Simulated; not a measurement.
HfSiN$_{2}$H$_{9}$SOF: several calculations on one system

**1. Relaxation**

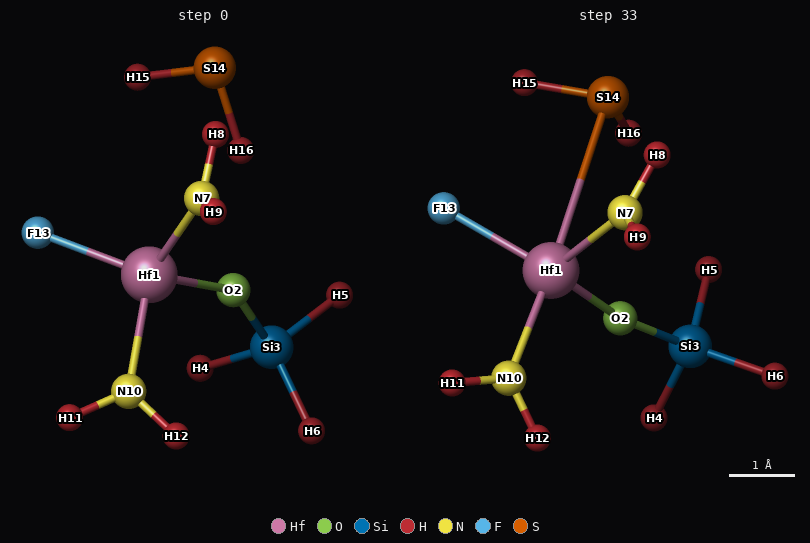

The structure of HfSiN2H9SOF before (left) and after (right) a relaxation, at one scale.

Style: ball-and-stick. Shown from a free direction.

The run was meant to prepare an end point of a later path (reaction) calculation, from a guessed geometry; whether the relaxed structure still is that end point isn't judged here.

All numbers below come from RKS PBE/def2-SVP. Set-up: no spin polarisation; force threshold 0.03 eV/Å; at most 50 steps.

**Describe what moved and what it gained.**

H6 moves most after the best rigid fit: 1.25 Å. Largest moves by element: H 1.25 Å, O 0.52 Å, S 0.51 Å, N 0.44 Å, F 0.39 Å, Si 0.22 Å. Some distances before and after: Hf1–S14 3.746 → 3.162 Å, Hf1–H16 3.128 → 3.587 Å, Hf1–O2 2.045 → 1.989 Å, S14–H16 1.388 → 1.363 Å. Among the angles between lasting bonds that change: Hf1–O2–Si3 151.1° → 170.7°, O2–Hf1–F13 111.6° → 119.1°, O2–Hf1–N10 109.2° → 103.3°. The energy falls by 14.6 kJ/mol in 31 accepted moves (33 points after the start). The largest force component goes from 0.79 to 0.025 eV/Å. The line search rejected the trial steps at points 4, 14 of the run, counted from 0. The forces were under the threshold at step 28 (counted from 0), but the run went on from there.

Limits of the set-up: the start holds two separate molecules, 2.2 Å apart at their closest, whose relative position is a soft coordinate and is computed without a dispersion correction.

**2. Relaxation**

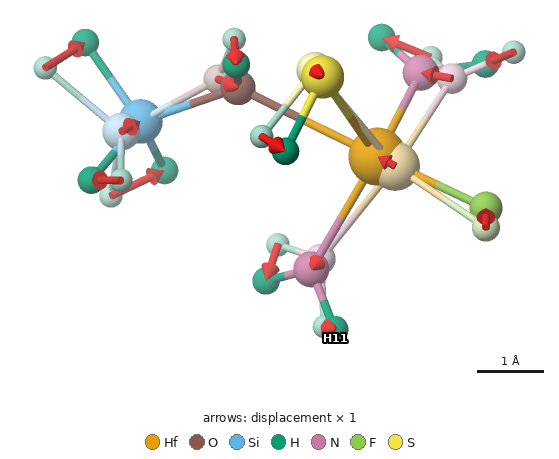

This is a relaxation of HfSiN₂H₉SOF. The starting structure is drawn faded, the final one solid; red arrows show the displacements, at their true length. The two geometries are superimposed by the best rigid fit.

Style: ball-and-stick. Shown face on.

The run was meant to prepare an end point of a later path (reaction) calculation, from a guessed geometry; whether the relaxed structure still is that end point isn't judged here.

These are results of RKS PBE/def2-SVP, not measurements. (no spin polarisation; force threshold 0.03 eV/Å; at most 50 steps)

### Which element moves most?

Hydrogen: up to 1.00 Å, against 0.73 Å for oxygen.

### What did the optimiser do to the structure, and how much energy did it gain?

The energy falls by 6.95 kcal/mol in 17 accepted moves (18 points after the start). The largest force component goes from 0.46 to 0.026 eV/Å. The line search rejected the trial step at point 4 of the run, counted from 0. The largest move after the best rigid fit is that of an H atom, 1.00 Å. By element the largest moves are H 1.00 Å, O 0.73 Å, N 0.55 Å, F 0.52 Å, Si 0.46 Å, S 0.40 Å. Among the contacts that change: Hf–O 3.266 → 2.430 Å, H–Hf 3.162 → 2.585 Å, Hf–S 2.542 → 2.579 Å, Hf–N 2.038 → 2.058 Å. New bonds form, among them: Hf–O (3.27 → 2.43 Å). Bond angles that change, for instance: N–Hf–S 104.1° → 113.4°, Hf–N–H 128.0° → 119.5°, Hf–N–H 123.1° → 131.2°. Among other motions, groups turn about Hf–N by about 25°.

Limits of the set-up: the start holds two separate molecules, 2.6 Å apart at their closest, whose relative position is a soft coordinate and is computed without a dispersion correction.

**3. Path**

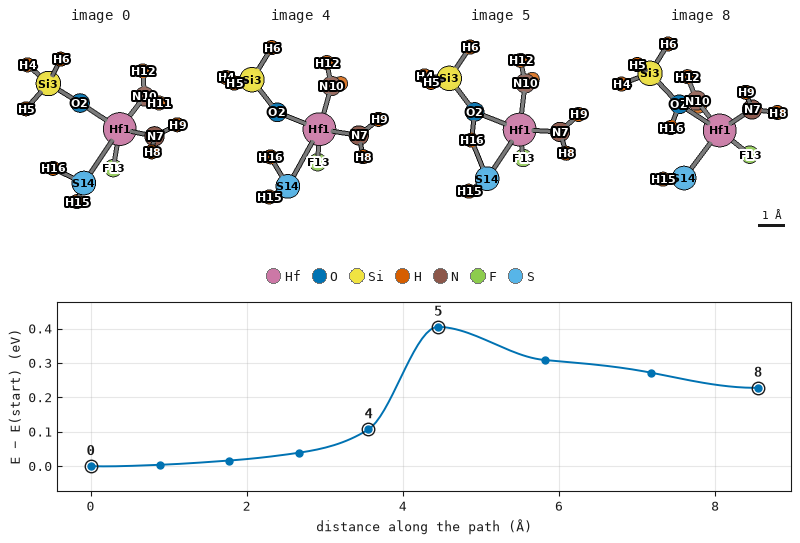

A search for the minimum-energy path of HfSiN$_{2}$H$_{9}$SOF by the nudged elastic band. Images are numbered from 0 (start) to 8 (end). The picture is a ball-and-stick view, seen at a tilt.

Theory: RKS PBE/def2-SVP. Settings: 7 movable images; climbing image; force threshold 0.05 eV/Å; iteration limit 60; starting path through a guess of the saddle point.

Q: What happens along the path, and what is the barrier?

A: A hydrogen atom shifts from one atom to another. Breaking: S14–H16 (1.36 → 1.66 at the top → 2.20 Å). Forming: O2–H16 (3.08 → 1.22 at the top → 1.01 Å). The highest point, image 5, lies 0.41 eV above the start and 0.18 eV above the end; the end is at +0.23 eV relative to the start. The band converged in 19 iterations. The largest component of the band force went from 19 to 0.036 eV/Å. The climbing image converged on the top of the path. Its vibrational analysis gives one imaginary mode (496i cm⁻¹), as a transition state must have.

Cost: 6.8 min on 4 threads of Intel(R) Xeon(R) Platinum 8259CL CPU @ 2.50GHz (Skylake/Cascade Lake), with other jobs on the host, peak memory 0.29 GiB.
